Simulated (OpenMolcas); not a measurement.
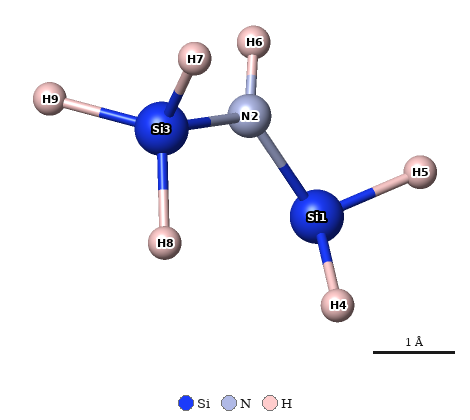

The structure as given in the input (ball-and-stick view, seen at a tilt; atoms are numbered from 1 in the order of the input). Bond lengths as drawn: H–N 1.01 Å, H–Si 1.48 to 1.49 Å and N–Si 1.73 Å.

# Single-point calculation of Si2NH6 (part 1 of 2)

System: Si2NH6, multiplicity 2, SMILES [SiH2]N[SiH3].
Method: CASPT2/STO-3G (OpenMolcas 26.06).

The geometry comes from this level: PBE0-D4/def2-TZVP.

What the program printed
```
--- Start Module: gateway ---

                                              &GATEWAY

                       available to each process: 1.9 GB of memory, 1 thread

++    Symmetry information:
      ---------------------

                    Character Table for C1

                             E
                    a        1  x, y, xy, Rz, z, xz, Ry, yz, Rx, I
--

++    Basis set information:
      ----------------------

      Basis set label: SI.STO-3G.........

      Electronic valence basis set:
      ------------------
      Associated Effective Charge  14.000000 au
      Associated Actual Charge     14.000000 au
      Nuclear Model: Point charge

      Shell  nPrim  nBasis  Cartesian Spherical Contaminant
         s       9       3        X
         p       6       2        X

      Basis set label: N.STO-3G.........

      Electronic valence basis set:
      ------------------
      Associated Effective Charge   7.000000 au
      Associated Actual Charge      7.000000 au
      Nuclear Model: Point charge

      Shell  nPrim  nBasis  Cartesian Spherical Contaminant
         s       6       2        X
         p       3       1        X

      Basis set label: SI.STO-3G.........

      Electronic valence basis set:
      ------------------
      Associated Effective Charge  14.000000 au
      Associated Actual Charge     14.000000 au
      Nuclear Model: Point charge

      Shell  nPrim  nBasis  Cartesian Spherical Contaminant
         s       9       3        X
         p       6       2        X

      Basis set label: H.STO-3G.........

      Electronic valence basis set:
      ------------------
      Associated Effective Charge   1.000000 au
      Associated Actual Charge      1.000000 au
      Nuclear Model: Point charge

      Shell  nPrim  nBasis  Cartesian Spherical Contaminant
         s       3       1        X
--

++    Molecular structure info:
      -------------------------

                    ************************************************
                    **** Cartesian Coordinates / bohr, angstrom ****
                    ************************************************

     Center  Label                x              y              z                     x              y              z
        1      SI1             -2.269372       1.748564      -1.792216             -1.200900       0.925300      -0.948400
        2      N2               0.372087       1.182591       0.047621              0.196900       0.625800       0.025200
        3      SI3              1.155945      -1.550520       1.663337              0.611700      -0.820500       0.880200
        4      H4              -3.054742      -0.702978      -2.937579             -1.616500      -0.372000      -1.554500
        5      H5              -1.592850       3.615802      -3.800050             -0.842900       1.913400      -2.010900
        6      H6               1.443940       2.719883       0.419897              0.764100       1.439300       0.222200
        7      H7               3.746571      -2.412235       0.992862              1.982600      -1.276500       0.525400
        8      H8              -0.714694      -3.502418       0.923131             -0.378200      -1.853400       0.488500
        9      H9               1.080167      -1.186181       4.451061              0.571600      -0.627700       2.355400

                    ***************************************
                    *    InterNuclear Distances / bohr    *
                    ***************************************

               1 SI1           2 N2            3 SI3           4 H4            5 H5            6 H6
    1 SI1      0.000000
    2 N2       3.268430        0.000000
    3 SI3      5.878571        3.270301        0.000000
    4 H4       2.817573        4.920361        6.294176        0.000000
    5 H5       2.824121        4.958434        8.005958        4.640350        0.000000
    6 H6       4.430078        1.910687        4.457065        6.574706        5.275672        0.000000
    7 H7       7.826908        5.020298        2.811304        8.039141        9.371161        5.654117
    8 H8       6.112524        4.888448        2.803053        5.312041        8.587704        6.605299
    9 H9       7.668810        5.050024        2.812453        8.480741        9.913874        5.624940

               7 H7            8 H8            9 H9
    7 H7       0.000000
    8 H8       4.593065        0.000000
    9 H9       4.535643        4.586150        0.000000

                    *******************************************
                    *    InterNuclear Distances / angstrom    *
                    *******************************************

               1 SI1           2 N2            3 SI3           4 H4            5 H5            6 H6
    1 SI1      0.000000
    2 N2       1.729579        0.000000
    3 SI3      3.110806        1.730569        0.000000
    4 H4       1.490996        2.603743        3.330734        0.000000
    5 H5       1.494460        2.623890        4.236570        2.455567        0.000000
    6 H6       2.344296        1.011092        2.358577        3.479185        2.791766        0.000000
    7 H7       4.141821        2.656628        1.487678        4.254130        4.959005        2.992030
    8 H8       3.234608        2.586855        1.483312        2.811011        4.544417        3.495374
    9 H9       4.058160        2.672357        1.488286        4.487815        5.246196        2.976590

               7 H7            8 H8            9 H9
    7 H7       0.000000
    8 H8       2.430546        0.000000
    9 H9       2.400159        2.426886        0.000000

                    **************************************
                    *    Valence Bond Angles / degree    *
                    **************************************
                          Atom centers                 Phi
                      4 H4       1 SI1      5 H5       110.67
                      7 H7       3 SI3      8 H8       109.79
                      7 H7       3 SI3      9 H9       107.51
                      8 H8       3 SI3      9 H9       109.51
--

            Nuclear Potential Energy            147.53369143 au

--- Stop Module: gateway /rc=_RC_ALL_IS_WELL_ ---

--- Start Module: seward ---

                                              &SEWARD

                       available to each process: 1.9 GB of memory, 1 thread

               SEWARD will generate:
                  Multipole Moment integrals up to order  2
                  Kinetic Energy integrals
                  Nuclear Attraction integrals (point charge)
                  One-Electron Hamiltonian integrals
                  Velocity integrals
                  Orbital angular momentum around ( -0.3293   0.2713  -0.0380 )
                  Velocity quadrupole around ( -0.3293   0.2713  -0.0380 )
                  RI decomposed two-electron repulsion integrals stored Cholesky style
                   - acCD auxiliary basis
                   - CD Threshold:   1.00E-04

                   Integrals are discarded if absolute value <: 1.00E-14
                   Integral cutoff threshold is set to       <: 1.00E-16

            Nuclear Potential Energy            147.53369143 au

      Basis set specifications :
      Symmetry species         a
      Basis functions           29

--- Stop Module: seward /rc=_RC_ALL_IS_WELL_ ---

--- Start Module: rasscf ---

                                              &RASSCF

                       available to each process: 1.9 GB of memory, 1 thread

      Header of the ONEINT file:
      --------------------------

      OrdInt status: non-squared

      Cartesian coordinates in angstrom:
      -----------------------------------------------------
      No.  Label        X            Y            Z
      -----------------------------------------------------
       1   SI1       -1.20090000   0.92530000  -0.94840000
       2   N2         0.19690000   0.62580000   0.02520000
       3   SI3        0.61170000  -0.82050000   0.88020000
       4   H4        -1.61650000  -0.37200000  -1.55450000
       5   H5        -0.84290000   1.91340000  -2.01090000
       6   H6         0.76410000   1.43930000   0.22220000
       7   H7         1.98260000  -1.27650000   0.52540000
       8   H8        -0.37820000  -1.85340000   0.48850000
       9   H9         0.57160000  -0.62770000   2.35540000
      -----------------------------------------------------
      Nuclear repulsion energy =  147.53369143

++    Wave function specifications:
      -----------------------------

      Number of closed shell electrons          36
      Number of electrons in active shells       5
      Max number of holes in RAS1 space          0
      Max nr of electrons in RAS3 space          0
      Number of inactive orbitals               18
      Number of active orbitals                  5
      Number of secondary orbitals               6
      Spin quantum number                      0.5
      State symmetry                             1
--

++    Orbital specifications:
      -----------------------

      Symmetry species                           1
                                                 a
      Frozen orbitals                            0
      Inactive orbitals                         18
      Active orbitals                            5
      RAS1 orbitals                              0
      RAS2 orbitals                              5
      RAS3 orbitals                              0
      Secondary orbitals                         6
      Deleted orbitals                           0
      Number of basis functions                 29
--

++    CI expansion specifications:
      ----------------------------

      Number of CSFs                            75
      Number of determinants                   100
      Number of root(s) required                 1
      Root chosen for geometry opt.              1
      CI root used                               1

      highest root included in the CI            1
      max. size of the explicit Hamiltonian     75
--

++    Optimization specifications:
      ----------------------------

      RASSCF algorithm: LK RI/DF
      Maximum number of macro iterations       200
      Maximum number of SX iterations          100
      Threshold for RASSCF energy            1.000E-08
      Threshold for max MO rotation          1.000E-01
      Threshold for max BLB element          1.000E-04
      Level shift parameter                  5.000E-01
      Make Quasi-Newton update
--

      The MO-coefficients are taken from the file:
      step2.RasOrb
      Title: RASSCF average (pseudo-natural) orbitals

      Total molecular charge    0.00

      ************************************************************************************************************************
      *                                            Wave function control section                                             *
      ************************************************************************************************************************

                                         RASSCF iterations: Energy and convergence statistics
                                         ----------------------------------------------------

          iter iter root      energy       change     param      element    value   shift minimum  type update hh:mm:ss
 Nr of preliminary CI iterations:   1
        1   1    4    1  -628.43866902    0.00E+00  -2.66E-04   12  22 1  2.95E-05   0.18   0.00    SX    NO    0:00:00
        2   1    4    1  -628.43866904   -1.81E-08* -9.62E-05   12  22 1  1.88E-05   0.18   0.00    SX    NO    0:00:00
        3   1    4    1  -628.43866904   -3.22E-09  -7.87E-05   12  22 1  8.82E-06   0.18   0.00    SX    NO    0:00:00
        4   1    3    1  -628.43866905   -2.07E-09  -6.49E-05   12  22 1  4.55E-06   0.18   0.00    SX    NO    0:00:00
      Convergence after  4 iterations
        5   1    3    1  -628.43866905   -1.56E-09  -6.49E-05   12  22 1  2.75E-06   0.18   0.00    SX    NO    0:00:00

      ************************************************************************************************************************
                                                      Wave function printout:
                       occupation of active orbitals, and spin coupling of open shells (u,d: Spin up or down)
      ************************************************************************************************************************

      Note: transformation to natural orbitals
      has been made, which may change the order of the CSFs.

      printout of CI-coefficients larger than  0.05 for root  1
      energy=    -628.438669
      conf/sym  11111     Coeff  Weight
             1  22u00  -0.99096 0.98200
            33  20u02  -0.05961 0.00355
            38  02u20  -0.08457 0.00715

      Natural orbitals and occupation numbers for root  1
      sym 1:   1.979401   1.985060   1.000419   0.019945   0.015175

      ************************************************************************************************************************
      *                                                    Final results                                                     *
      ************************************************************************************************************************

++    Final optimization conditions:
      ------------------------------

      Average CI energy                            -628.43866905
      RASSCF energy for state  1                   -628.43866905
      Super-CI energy                                -0.00000000
      RASSCF energy change                           -0.00000000
      Max change in MO coefficients               7.406E-05
      Max non-diagonal density matrix element    -6.494E-05
      Maximum BLB matrix element                  2.750E-06
      (orbital pair  12,  22 in symmetry   1)
      Norm of electronic gradient            6.277E-06
--

      Final state energy(ies):
      ------------------------

::    RASSCF root number  1 Total energy:   -628.43866905

++    Molecular orbitals:
      -------------------

      Pseudonatural active orbitals and approximate occupation numbers

      MOLECULAR ORBITALS FOR SYMMETRY SPECIES 1: a
```

The OpenMolcas run behind this (9 atoms in its input) took 3.3 s of wall time on one thread of AMD EPYC 7R43 (Zen 3). Launch command: `pymolcas step13.inp > step13.log`. The host was shared, so the time is rough.
